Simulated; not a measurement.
System: Ga2SbP.

The calculation's input:

```
crystal:
  lattice:
    - [0.0, 5.77, 5.77]
    - [5.77, 0.0, 5.77]
    - [5.77, 5.77, 0.0]
  atoms:
    - { symbol: Ga, position: [0.0, 0.0, 0.0] }
    - { symbol: Ga, position: [0.0, 0.0, 0.5] }
    - { symbol: Ga, position: [0.0, 0.5, 0.0] }
    - { symbol: Ga, position: [0.0, 0.5, 0.5] }
    - { symbol: Ga, position: [0.5, 0.0, 0.0] }
    - { symbol: Ga, position: [0.5, 0.0, 0.5] }
    - { symbol: Ga, position: [0.5, 0.5, 0.0] }
    - { symbol: Ga, position: [0.5, 0.5, 0.5] }
    - { symbol: Sb, position: [0.125, 0.125, 0.125] }
    - { symbol: P, position: [0.125, 0.125, 0.625] }
    - { symbol: P, position: [0.125, 0.625, 0.125] }
    - { symbol: Sb, position: [0.125, 0.625, 0.625] }
    - { symbol: P, position: [0.625, 0.125, 0.125] }
    - { symbol: Sb, position: [0.625, 0.125, 0.625] }
    - { symbol: Sb, position: [0.625, 0.625, 0.125] }
    - { symbol: P, position: [0.625, 0.625, 0.625] }
scf:
  occupations: { method: gaussian, width: 0.01 }
output:
  forces: true
  stress: true
  eigenvalues: true
  write_density: true
  write_potential: true
  elf: true
  volumetric_format: npy
hamiltonian:
  xc: pbesol
relax:
  f_tol: 0.005
  max_steps: 60
  cell: { stress_tol: 0.03 }
kpoints:
  mp_grid: { grid: [4, 4, 4] }
```

Command:

```sh
dft run input.yaml --threads 16 --pin off --max-ram 32768MiB --backend cpu --events-out ev --progress --plain --runs-dir out
```

The fields are those of the relaxed geometry.

Space group R3m; a generated structure, not necessarily the stable one.

Computed with DFT PBEsol, scalar-relativistic, plane waves, PAW.

What can the converged valence pseudo-density and electron localisation function tell about the bonding?

Ga–P (2.35 Å): ρ is about 0.55 e/Å³ halfway; the ELF peaks at about 0.90 in the valence shell of P, 0.8 Å from its nucleus, and is about 0.75 at the midpoint.
Ga–Sb (2.57 Å): ρ at the midpoint is about 0.47 e/Å³; the ELF peaks at about 0.70 between the atoms.
Ga–P (2.46 Å): the density is about 0.47 e/Å³ at the midpoint; the ELF peaks at about 0.90 in the valence shell of P, 0.9 Å from its nucleus, and is about 0.75 at the midpoint.
Ga–Sb (2.64 Å): the density is about 0.42 e/Å³ at the midpoint; the ELF peaks at about 0.70 between the atoms.

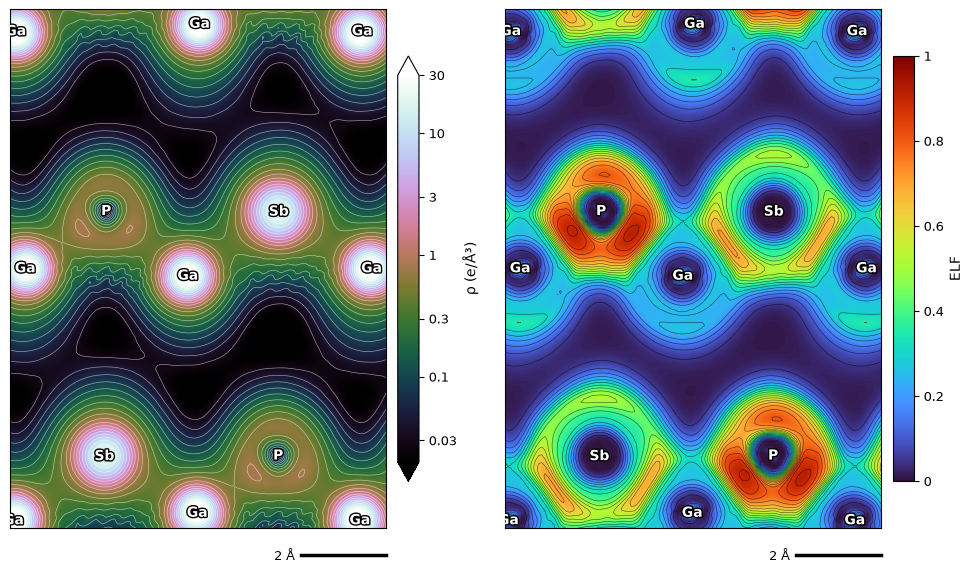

Computed valence pseudo-density and electron localisation function on the (101̄) plane of the calculation cell, in this order. 

Core electrons are frozen (PAW), and the valence fields are smoothed inside the atomic spheres.

Cost: the PBEsol cell relaxation behind this (16 atoms in its input) took 20 s on 16 threads of Intel Xeon 6975P-C (Granite Rapids), with a peak memory of 2.5 GiB. The host was shared, and the program was a development build.
